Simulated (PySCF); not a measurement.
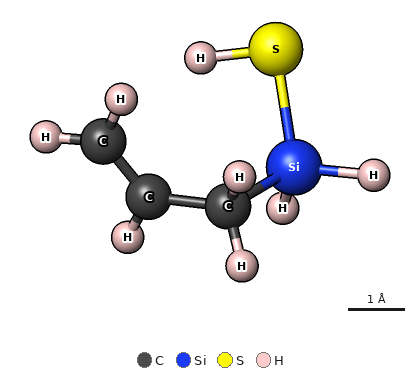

**Figure 1.** The structure (ball-and-stick view, seen at a tilt).

# C3H8SSi: core-level calculation

The run: core-level calculation of C3H8SSi, SMILES C=CC[SiH2]S. Method and program: delta-SCF UKS PBE, pcX-2 on the ionised atom, pcseg-1 elsewhere, spin-free X2C (PySCF 2.14.0).

Figures and captions count atoms from 1; the log counts them from 0 in places.

Input file
```
{"job": {"kind": "xps", "xc": "PBE"}, "charge": 0, "multiplicity": 1}
C     -1.152571     1.530203     0.569385
C     -1.173637     0.305974     0.031141
C     -0.420282    -0.875029     0.542879
Si     1.193644    -1.113884    -0.422182
S      2.460425     0.594978    -0.147417
H     -0.597043     1.741793     1.488872
H     -1.703753     2.358224     0.116819
H     -1.745246     0.150033    -0.892787
H     -1.009817    -1.802312     0.441127
H     -0.153261    -0.757117     1.605464
H      1.969501    -2.278910     0.094874
H      0.869723    -1.343206    -1.864136
H      1.467864     1.465386    -0.450089
```

The first line tells a small driver script what to run in PySCF; the rest is the geometry in Å.

Run on 1 CPU thread, shared host.

Launch command:
```bash
OMP_NUM_THREADS=1 python <driver script> task.json out
```

What the program printed
```
ground state, core basis on atom 0 (C), 149 functions
  cycle   1  E = -807.80198284  |g| = 4.93e-01
  cycle   2  E = -807.71382067  |g| = 7.35e-01
  cycle   3  E = -807.87168431  |g| = 7.05e-02
  cycle   4  E = -807.87260689  |g| = 5.39e-02
  cycle   5  E = -807.87337201  |g| = 1.72e-02
  cycle   6  E = -807.87345010  |g| = 3.32e-03
  cycle   7  E = -807.87345408  |g| = 7.79e-04
  cycle   8  E = -807.87345654  |g| = 2.30e-04
  E(ground) = -807.87265003 Eh
hole in C 1s of atom 0
  cycle   1  E = -796.66371625  |g| = 1.52e+00
  cycle   2  E = -794.55283175  |g| = 2.24e+00
[... 9 cycles left out ...]
  E(ion) = -797.23908773 Eh   <S^2> = 0.7674   hole on atom = 1.000   binding energy = 289.354 eV
ground state, core basis on atom 1 (C), 149 functions
[... 5 cycles left out ...]
  E(ground) = -807.87335492 Eh
hole in C 1s of atom 1
[... 11 cycles left out ...]
  E(ion) = -797.21551440 Eh   <S^2> = 0.7733   hole on atom = 1.000   binding energy = 290.015 eV
ground state, core basis on atom 2 (C), 149 functions
[... 6 cycles left out ...]
  E(ground) = -807.87226502 Eh
hole in C 1s of atom 2
[... 10 cycles left out ...]
  E(ion) = -797.22462956 Eh   <S^2> = 0.7608   hole on atom = 1.000   binding energy = 289.737 eV
ground state, core basis on atom 3 (Si), 160 functions
[... 7 cycles left out ...]
  E(ground) = -807.93986672 Eh
hole in Si 1s of atom 3
[... 11 cycles left out ...]
  E(ion) = -740.19368680 Eh   <S^2> = 0.7515   hole on atom = 1.000   binding energy = 1843.467 eV
hole in Si 2p of atom 3
[... 10 cycles left out ...]
  E(ion) = -804.02420392 Eh   <S^2> = 0.7521   hole on atom = 1.002   binding energy = 106.551 eV
  2p3/2 = 106.301 eV   2p1/2 = 106.926 eV
ground state, core basis on atom 4 (S), 160 functions
[... 7 cycles left out ...]
  E(ground) = -808.00771614 Eh
hole in S 1s of atom 4
[... 11 cycles left out ...]
  E(ion) = -717.13468343 Eh   <S^2> = 0.7512   hole on atom = 1.000   binding energy = 2472.781 eV
hole in S 2p of atom 4
  cycle   1  E = -801.38261243  |g| = 1.53e+00
  cycle   2  E = -799.86102594  |g| = 1.82e+00
  cycle   3  E = -801.40671989  |g| = 7.69e-01
  cycle   4  E = -801.80375084  |g| = 1.23e-01
  cycle   5  E = -801.80882974  |g| = 1.09e-01
  cycle   6  E = -801.81483150  |g| = 4.78e-02
  cycle   7  E = -801.81591155  |g| = 1.80e-02
  cycle   8  E = -801.81611154  |g| = 1.66e-03
  cycle   9  E = -801.81611351  |g| = 8.87e-04
  cycle  10  E = -801.81611354  |g| = 1.87e-04
  E(ion) = -801.81542426 Eh   <S^2> = 0.7513   hole on atom = 1.001   binding energy = 168.501 eV
  2p3/2 = 168.215 eV   2p1/2 = 169.453 eV
```

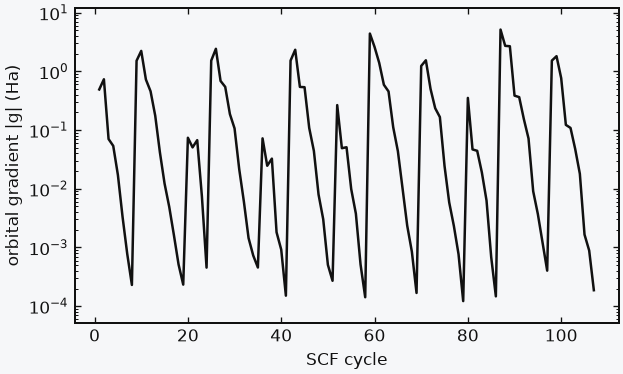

**Figure 2.** Convergence of the self-consistent field: orbital gradient |g| against the SCF cycle. All cycles printed in the log are drawn one after another.

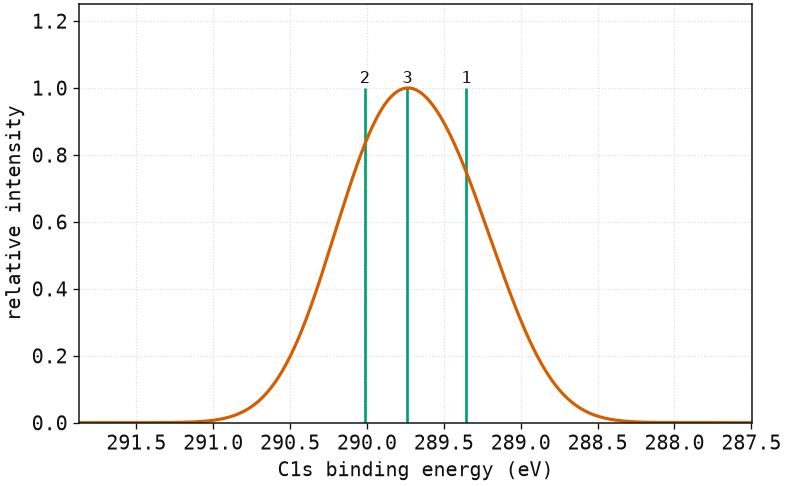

**Figure 3.** C1s binding energies by ΔSCF of the atoms computed, labelled by atom number, with a Gaussian envelope of 0.8 eV full width. They run from 289.35 eV (atom 1) to 290.01 eV (atom 2).

Results in brief

```tsv
quantity	value
outcome	converged
wall time	47 s
peak memory	0.62 GiB
```

Hardware used: one thread of Arm Neoverse N1. The machine was shared with other jobs.
